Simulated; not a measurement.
# O on Li(110): change of the work function

Aim: the work function of Li(110) at several coverages of O (longbridge site), and the dipole that each adsorbate carries.

Main program and level: unnamed code; plane-wave DFT, r2SCAN, built-in PAW, in the first sound run; inputs show where later runs differ.

### Step 1. The starting structure

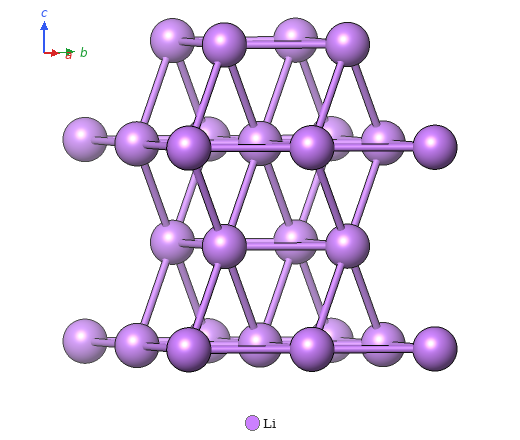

The starting structure, seen from the side, with the c axis up (lithium purple). 2×2×1 cells are drawn. Some periodic images of atoms are drawn too.

The cell holds 4 atoms: 4 Li. Its edges and angles: a = 3.022 Å, b = 3.022 Å, c = 25.403 Å, α = 90.0°, β = 90.0°, γ = 70.5°. Vacuum lies along c.

### Step 2. The clean slab

The bare slab comes first, as the zero from which every change is counted. The two lowest layers are held at bulk places and the upper ones relax. The dipole correction removes the false field that a one-sided slab makes across the periodic vacuum, so each face gets a flat vacuum level of its own.

File input.yaml:

```yaml
crystal:
  lattice:
    - [2.4678026663, -1.745, 0.0]
    - [2.4678026663, 1.745, 0.0]
    - [0.0, 0.0, 25.403407999]
  atoms:
    - { symbol: Li, position: [0.0, 0.0, 0.3542831734] }
    - { symbol: Li, position: [0.5, 0.5, 0.4514277245] }
    - { symbol: Li, position: [0.0, 0.0, 0.5485722755] }
    - { symbol: Li, position: [0.5, 0.5, 0.6457168266] }
kpoints:
  mp_grid: { grid: [11, 11, 1] }
hamiltonian:
  xc: r2scan
scf:
  occupations: { method: fermi_dirac, width: 0.1 }
  convergence: { dr2_threshold: 1.0e-08 }
efield:
  axis: 3
  dipole_correction: true
  ramp_position: 0.97
  ramp_width: 0.06
relax:
  f_tol: 0.02
  max_steps: 60
  constraints: [{ sites: [0, 1] }]
output:
  write_potential: true
  write_density: true
  volumetric_format: npy
```

Started as:

```
$ dft run input.yaml --threads 4 --pin off --max-ram 6144MiB --backend cpu --events-out ev --progress --plain --runs-dir out
```

Numbers of over 12 decimals in the logs are rounded to 6 here.

What it wrote:

```text
Engine: dft, x86_64-unknown-linux-gnu
Pseudopotentials: kind: paw
Pseudopotential: Li, paw, valence charge 3, recommended cutoff 500 eV (meta_gga), Li.paw
Functional definition: r2SCAN
  parameter k0 = 0.174
  parameter k1 = 0.065
  parameter a1 = 4.9479
  exchange = r2scan_x(k0 = k0, k1 = k1, a1 = a1)
  correlation = r2scan_c
Crystal: 4 atoms, lattice volume = 218.790 Å³
Basis set: ecut = 500 eV, 5619 PW (Γ), exchange–correlation on 96×96×768 points (64 copies of the dense FFT grid, shifted against one another)
Bands: 10, of which v1, the nominal top of the filled ones, is band 6 counted from 1 (5 counted from 0)
Symmetry: 4 space group operations
k-points: 36 of 121
Non-local potential: Li, projectors of the file, l = 0: 3, l = 1: 2, l = 2: 1
PAW form: soft (Blöchl's): semilocal exchange-correlation on the pseudo side does not see the compensation charge
PAW one-centre angular grid: Li, 302 points (default); XC on 327 of its mesh's 2665 points in the sphere
Initial density: superposition of atomic densities (neutral atoms: chi_scale 0, normalization atom), corrected by the library's trained network
Initial wavefunctions: pseudopotential atomic-orbital guess
Functional: x = r2scan, c = r2scan; τ floored in thin density (d = 2e-4 eV/Å³)
SCF iter   1: F=—  HF=-820.019215 eV  |F-HF|=—  |Δ(HF+E_count)|=         —  Δρ=1.42e-3  dr2=2.82e-3  dr2_τ=1.06e-3  ethr=1.77e-3  p=0.000 e·Å  D=3.10e-14 V/Å  ΔV_dip=-0.00 eV  dr2_dipole=6.11e-10  V_vac-E_F(+/−)=3.14/3.14 eV  ⟨swp⟩=6.1  Hψ=2559  notcnv=0
efield: sawtooth ramp at fractional position 0.9700 (set: `efield.ramp_position`, or a place that a band, a saddle search or an elastic batch's reference lends), width 0.0600; the density the first Hamiltonian is built on has a dipole p = 0.000 e·Å; the dipole correction subtracts the counter field D = 3.10e-14 V/Å, which shifts the + side's vacuum level by -0.00 eV against the − side's; the planar-averaged density in the ramp window peaks in size at 9.5e-6 e/Å³
preconditioner: auto → LDOS  [metal: Δε(μ)=0.007 eV  Ē_g=3.631 eV  σ=0.100 eV  W_gap=0.02  n_scr=12 (ndim 8)  ℏωp=5.0 eV  f_vac=0.513  D(μ)=1.97/eV (n_scr^D=10)  β→1.0]
SCF iter   2: F=—  HF=-820.022107 eV  |F-HF|=—  |Δ(HF+E_count)|=   2.89e-3  Δρ=2.64e-4  dr2=5.83e-4  dr2_τ=3.16e-6  ethr=2.35e-5  p=-0.000 e·Å  D=-3.58e-8 V/Å  ΔV_dip=0.00 eV  dr2_dipole=1.12e-9  V_vac-E_F(+/−)=3.22/3.22 eV  ⟨swp⟩=2.0  Hψ=1009  notcnv=0
SCF iter   3: F=—  HF=-820.022216 eV  |F-HF|=—  |Δ(HF+E_count)|=   1.09e-4  Δρ=1.08e-4  dr2=1.53e-4  dr2_τ=1.15e-7  ethr=4.86e-6  p=-0.000 e·Å  D=-1.85e-9 V/Å  ΔV_dip=0.00 eV  dr2_dipole=2.84e-11  V_vac-E_F(+/−)=3.25/3.25 eV  ⟨swp⟩=1.9  Hψ=434  notcnv=0
SCF iter   4: F=—  HF=-820.022294 eV  |F-HF|=—  |Δ(HF+E_count)|=   7.79e-5  Δρ=2.61e-5  dr2=9.45e-6  dr2_τ=3.94e-8  ethr=1.27e-6  p=-0.000 e·Å  D=-4.48e-8 V/Å  ΔV_dip=0.00 eV  dr2_dipole=2.32e-11  V_vac-E_F(+/−)=3.29/3.29 eV  ⟨swp⟩=1.8  Hψ=418  notcnv=0
SCF iter   5: F=—  HF=-820.022309 eV  |F-HF|=—  |Δ(HF+E_count)|=   1.50e-5  Δρ=6.03e-6  dr2=3.46e-7  dr2_τ=3.84e-10  ethr=7.88e-8  p=0.000 e·Å  D=7.78e-9 V/Å  ΔV_dip=-0.00 eV  dr2_dipole=9.83e-14  V_vac-E_F(+/−)=3.30/3.30 eV  ⟨swp⟩=1.8  Hψ=427  notcnv=0
SCF iter   6: F=—  HF=-820.022309 eV  |F-HF|=—  |Δ(HF+E_count)|=   3.55e-7  Δρ=1.17e-6  dr2=1.20e-8  dr2_τ=5.49e-11  ethr=2.88e-9  p=0.000 e·Å  D=1.01e-8 V/Å  ΔV_dip=-0.00 eV  dr2_dipole=4.60e-15  V_vac-E_F(+/−)=3.30/3.30 eV  ⟨swp⟩=1.9  Hψ=455  notcnv=0
SCF iter   7: F=-820.022309 eV  HF=-820.022309 eV  |F-HF|=8.50e-10  |Δ(HF+E_count)|=   1.48e-8  Δρ=2.42e-7  dr2=2.23e-10  dr2_τ=5.33e-13  ethr=8.33e-11  p=0.000 e·Å  D=2.50e-9 V/Å  ΔV_dip=-0.00 eV  dr2_dipole=4.26e-17  V_vac-E_F(+/−)=3.30/3.30 eV  ⟨swp⟩=6.6  Hψ=1646  notcnv=0
SCF 1 converged in 7 iterations: F = -820.022309 eV  dr2 = 2.23e-10
  greatest PAW one-centre occupation: 0.999 electrons in one spin orbital (limit 2), on the Li atom at site 2 (counted from 0), in its partial waves of l = 0
relax step   1: F+E_penalty+E_count = -820.02230907 eV  Δ(F+E_penalty+E_count) = +0.000e0 eV  max|allowed force component| = 7.581e-2 eV/Å  Δτ_max = 0.0000 Å  (7 SCF iters, accepted)
Initial density: handed on by an earlier stage of this run
Initial wavefunctions: those handed on with the density
iter 1 solved again at ethr=2.80e-4 eV; its pass at ethr=3.10e-3 eV (dr2=3.36e-2 eV) is discarded
SCF iter   1: F=—  HF=-820.004072 eV  |F-HF|=—  |Δ(HF+E_count)|=         —  Δρ=9.86e-4  dr2=2.55e-2  dr2_τ=5.11e-3  ethr=2.80e-4  p=0.000 e·Å  D=2.65e-7 V/Å  ΔV_dip=-0.00 eV  dr2_dipole=6.53e-4  V_vac-E_F(+/−)=3.31/3.31 eV  ⟨swp⟩=1.0  Hψ=2113  notcnv=0
efield: sawtooth ramp at fractional position 0.9700 (set: `efield.ramp_position`, or a place that a band, a saddle search or an elastic batch's reference lends), width 0.0600; the density the first Hamiltonian is built on has a dipole p = 0.000 e·Å; the dipole correction subtracts the counter field D = 2.65e-7 V/Å, which shifts the + side's vacuum level by -0.00 eV against the − side's; the planar-averaged density in the ramp window peaks in size at 2.9e-6 e/Å³
preconditioner: auto → LDOS  [metal: Δε(μ)=0.044 eV  Ē_g=3.701 eV  σ=0.100 eV  W_gap=0.11  n_scr=12 (ndim 8)  ℏωp=5.0 eV  f_vac=0.512  D(μ)=1.91/eV (n_scr^D=10)  β→1.0]
SCF iter   2: F=—  HF=-820.026190 eV  |F-HF|=—  |Δ(HF+E_count)|=   2.21e-2  Δρ=3.66e-4  dr2=5.02e-4  dr2_τ=6.28e-6  ethr=2.13e-4  p=0.004 e·Å  D=3.59e-3 V/Å  ΔV_dip=-0.09 eV  dr2_dipole=1.35e-4  V_vac-E_F(+/−)=3.22/3.31 eV  ⟨swp⟩=2.1  Hψ=560  notcnv=0
SCF iter   3: F=—  HF=-820.026599 eV  |F-HF|=—  |Δ(HF+E_count)|=   4.08e-4  Δρ=6.80e-5  dr2=5.39e-5  dr2_τ=1.24e-7  ethr=4.18e-6  p=0.003 e·Å  D=2.68e-3 V/Å  ΔV_dip=-0.07 eV  dr2_dipole=2.09e-5  V_vac-E_F(+/−)=3.24/3.31 eV  ⟨swp⟩=2.1  Hψ=521  notcnv=0
SCF iter   4: F=—  HF=-820.026612 eV  |F-HF|=—  |Δ(HF+E_count)|=   1.31e-5  Δρ=1.22e-5  dr2=1.13e-6  dr2_τ=6.99e-9  ethr=4.50e-7  p=0.003 e·Å  D=2.37e-3 V/Å  ΔV_dip=-0.06 eV  dr2_dipole=6.75e-9  V_vac-E_F(+/−)=3.25/3.31 eV  ⟨swp⟩=1.5  Hψ=399  notcnv=0
SCF iter   5: F=—  HF=-820.026620 eV  |F-HF|=—  |Δ(HF+E_count)|=   8.07e-6  Δρ=3.72e-6  dr2=1.73e-7  dr2_τ=1.51e-10  ethr=9.44e-9  p=0.003 e·Å  D=2.30e-3 V/Å  ΔV_dip=-0.06 eV  dr2_dipole=5.34e-11  V_vac-E_F(+/−)=3.25/3.31 eV  ⟨swp⟩=1.8  Hψ=427  notcnv=0
SCF iter   6: F=—  HF=-820.026620 eV  |F-HF|=—  |Δ(HF+E_count)|=   9.86e-8  Δρ=1.21e-6  dr2=1.83e-8  dr2_τ=2.46e-11  ethr=1.44e-9  p=0.003 e·Å  D=2.25e-3 V/Å  ΔV_dip=-0.06 eV  dr2_dipole=2.79e-9  V_vac-E_F(+/−)=3.25/3.31 eV  ⟨swp⟩=1.8  Hψ=434  notcnv=0
SCF iter   7: F=-820.026620 eV  HF=-820.026620 eV  |F-HF|=6.13e-10  |Δ(HF+E_count)|=   1.09e-8  Δρ=3.90e-7  dr2=9.84e-10  dr2_τ=1.22e-12  ethr=8.33e-11  p=0.003 e·Å  D=2.22e-3 V/Å  ΔV_dip=-0.06 eV  dr2_dipole=1.18e-11  V_vac-E_F(+/−)=3.25/3.31 eV  ⟨swp⟩=6.8  Hψ=1626  notcnv=0
SCF 2 converged in 7 iterations: F = -820.026620 eV  dr2 = 9.84e-10
  greatest PAW one-centre occupation: 0.999 electrons in one spin orbital (limit 2), on the Li atom at site 1 (counted from 0), in its partial waves of l = 0
relax step   2: F+E_penalty+E_count = -820.02661997 eV  Δ(F+E_penalty+E_count) = -4.311e-3 eV  max|allowed force component| = 8.316e-3 eV/Å  Δτ_max = 0.1055 Å  (7 SCF iters, accepted)
NSCF: frozen V_eff on 36 k-points
the band table was solved once a step of the walk had ended and its energy, with any forces and stress, was formed, with the checks that follow a solve (3242 applications of the Hamiltonian). They found nothing against the state; the energy, forces and stress were not computed again (output.eigenvalues in the input reference)
iter 1 solved again at ethr=8.21e-12 eV; its pass at ethr=3.10e-3 eV (dr2=9.85e-10 eV) is discarded
SCF iter   1: F=—  HF=-820.026620 eV  |F-HF|=—  |Δ(HF+E_count)|=         —  Δρ=3.90e-7  dr2=9.84e-10  dr2_τ=1.22e-12  ethr=8.21e-12  p=0.003 e·Å  D=2.22e-3 V/Å  ΔV_dip=-0.06 eV  dr2_dipole=1.18e-11  V_vac-E_F(+/−)=3.25/3.31 eV  ⟨swp⟩=1.0  Hψ=2488  notcnv=0
efield: sawtooth ramp at fractional position 0.9700 (kept from the solve that this one continues, or follows in the run), width 0.0600; the density the first Hamiltonian is built on has a dipole p = 0.003 e·Å; the dipole correction subtracts the counter field D = 2.22e-3 V/Å, which shifts the + side's vacuum level by -0.06 eV against the − side's; the planar-averaged density in the ramp window peaks in size at 2.9e-6 e/Å³
preconditioner: auto → LDOS  [metal: Δε(μ)=0.027 eV  Ē_g=3.688 eV  σ=0.100 eV  W_gap=0.07  n_scr=12 (ndim 8)  ℏωp=5.0 eV  f_vac=0.510  D(μ)=1.93/eV (n_scr^D=10)  β→1.0]
SCF iter   2: F=-820.026620 eV  HF=-820.026620 eV  |F-HF|=9.44e-11  |Δ(HF+E_count)|=  8.66e-10  Δρ=1.32e-7  dr2=1.80e-10  dr2_τ=1.69e-13  ethr=8.20e-12  p=0.003 e·Å  D=2.22e-3 V/Å  ΔV_dip=-0.06 eV  dr2_dipole=1.19e-15  V_vac-E_F(+/−)=3.25/3.31 eV  ⟨swp⟩=5.6  Hψ=1392  notcnv=0
SCF 3 converged in 2 iterations: F = -820.026620 eV  dr2 = 1.80e-10
NSCF: frozen V_eff on 36 k-points
the band table was solved once a step of the walk had ended and its energy, with any forces and stress, was formed, with the checks that follow a solve (2997 applications of the Hamiltonian). They found nothing against the state; the energy, forces and stress were not computed again (output.eigenvalues in the input reference)
WARN: The output density's exchange-correlation potential varies sharply where the density is thin. Do not read a vacuum level from v_tot or v_xc, or from such a field of the output density. On a cell that repeats whose density bears no net charge and no dipole along the vacuum's axis use v_es (v_loc + v_h of the components); under efield.dipole_correction with no amplitude use v_es + v_field, which holds any externa [...]
SCF converged after 2 iterations
Free energy (F): -820.026620 eV
Harris-Foulkes:  -820.026620 eV  (|F-HF|=9.44e-11)
Internal energy: -819.963852 eV  (E = F + TS)
E sigma→0 (E₀):  -819.995236 eV
Entropy (-TS):   -0.062768 eV (-15.692 meV/atom)
Fermi energy:    -1.523258 eV
Dipole field:    D = 0.002220 V/Å  (p = 0.002685 e·Å, saw-weighted, corrected)
Work function:   Φ+ = 3.2519 eV   Φ− = 3.3083 eV
Levels:          The Fermi level and band energies are counted from a zero that moves with the ramp; work functions are not
--- Per-component energies (eV) ---
  E_band       = -411.163938
  E_kinetic    = 83.862471
  E_local      = -3029.507948  (includes V_loc(G=0)·N_el)
  E_nonlocal   = -133.346742
  E_hartree    = 1390.769291
  E_xc         = -37.670529
  E_vxc        = -53.743903  (∫ρ·V_xc dr)
  E_paw        = -87.252275  (= ΣΔE_a)
  E_vpaw       = -63.298034  (= ΣTr[D̂ρ^β])
  E_aug_tail   = -0.000394  (compensation charges beyond the density's cutoff)
  E_vtau       = 3.330979  (kinetic-family band-sum trace: ∫τ·v_τ [+ j·A + Jᵃ·Aᵃ] dr)
  E_efield     = 0.000003  (sawtooth field / dipole correction)
  E_vefield    = 0.000695  (∫n·V_field dr)
  E_ewald      = 993.182271
  E_smearing   = -0.062768  (= −TS)
  E_closure    = 0.000000  (closes the sum)
  Σ components = -820.026620   (vs F -820.026620, Δ=0.00e0)
--- Forces (eV/Å), atoms counted from 1 ---
  atom   1  Li     0.00000000     0.00000000     0.07627595
  atom   2  Li     0.00000000     0.00000000    -0.06588307
  atom   3  Li     0.00000000     0.00000000    -0.00831506
  atom   4  Li     0.00000000     0.00000000    -0.00207668
  max |Σ_I F_I| component: 1.13e-6 eV/Å
--- Band table (eV; the first three rows and the last of 36) ---
  k-point 0: bands = ["-50.1622", "-50.1179", "-49.7250", "-49.6753", "-5.2208", "-4.5642", "-3.3820", "-1.9738", "-1.1794", "1.5778"]
  k-point 1: bands = ["-50.1616", "-50.1173", "-49.7243", "-49.6747", "-5.0938", "-4.4369", "-3.2513", "-1.8302", "-1.0151", "1.7093"]
  k-point 2: bands = ["-50.1598", "-50.1155", "-49.7224", "-49.6729", "-4.7129", "-4.0569", "-2.8645", "-1.4089", "-0.5223", "2.0713"]
  k-point 35: bands = ["-50.1484", "-50.1040", "-49.7107", "-49.6614", "-0.9460", "-0.2013", "1.2260", "1.8681", "2.2343", "2.8823"]
--- Relaxed structure (2 steps of the walk, 2 accepted, 0 SCFs on fresh bases) ---
  F+E_penalty+E_count = -820.02661997 eV   max|allowed force component| = 8.316e-3 eV/Å
  atoms:
    - { symbol: Li, position: [0.0, 0.0, 0.354283] }
    - { symbol: Li, position: [0.5, 0.5, 0.451428] }
    - { symbol: Li, position: [0.0, 0.0, 0.548655] }
    - { symbol: Li, position: [0.5, 0.5, 0.641562] }
```

It took 6.2 s on 4 threads of Intel Xeon 6975P-C (Granite Rapids), shared host; peak memory 0.66 GiB; 23 s of CPU time.

Step by step:

```
step  energy less that of the first step (eV)  largest force component (eV/Å)
   1                                   0.0000                          0.0758
   2                                  -0.0043                          0.0083
```

Forces are held to the 4 operations that the run works with; a distortion that breaks them can't arise in this run.

The atoms that moved most (Å):

```
atom     dx     dy      dz  length
 Li4  0.000  0.000  -0.106   0.106
```

The relaxed structure:

```xyz
4
Lattice="2.4678 -1.7450 0.0000 2.4678 1.7450 0.0000 0.0000 0.0000 25.4034" Properties=species:S:1:pos:R:3
Li    0.0000    0.0000    9.0000
Li    2.4678    0.0000   11.4678
Li    0.0000    0.0000   13.9377
Li    2.4678    0.0000   16.2979
```

This step gave:

- energy at zero smearing: -819.9952 eV
- work function, upper face: 3.252 eV
- work function, lower face: 3.308 eV
- dipole along the normal: 0.002685 e·Å
- step between the vacuum levels: -0.05640 eV

Running mean over 2.468 Å of the planar mean; the ramp of the sawtooth is left out. Table of electron's electrostatic potential energy less the Fermi level by z:

```
z (Å)  electron's electrostatic potential energy less the Fermi level (eV)
    4                                                                 3.31
    5                                                                 3.29
    6                                                                 3.18
    7                                                                 2.54
    8                                                               0.0694
    9                                                               -0.956
   10                                                               -0.743
   11                                                               -0.675
   12                                                               -0.677
   13                                                               -0.657
   14                                                               -0.692
   15                                                               -0.979
   16                                                               -0.961
   17                                                               -0.548
   18                                                                 2.02
   19                                                                 3.03
   20                                                                 3.22
   21                                                                 3.25
   22                                                                 3.25
```

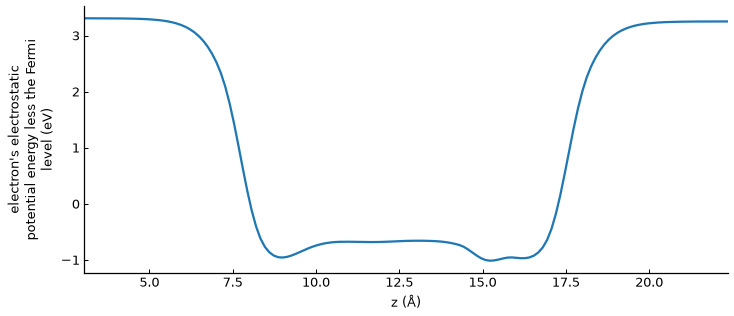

Electron's electrostatic potential energy less the Fermi level, plotted against z.

The relaxation took 2 steps and lowered the energy by 0.0043 eV; the largest force on the free atoms ends at 0.0083 eV/Å.

The work function of the upper face is 3.25 eV.

[end of part 1 of 5]

[Logs are printed without paths, hosts, clocks, repeated set-up lines and the standing remarks that a program may print on its own settings, such as how far it seeks lower states.]

[Hosts, paths, dates, database ids (printed as entryN), source tags and the programs' standing remarks are cut or masked in the printed files.]

[Maps of the electrostatic potential energy from the program leave out the sawtooth potential of an applied field or a dipole correction, so their vacuum need not be flat; planar profiles and work functions include it.]
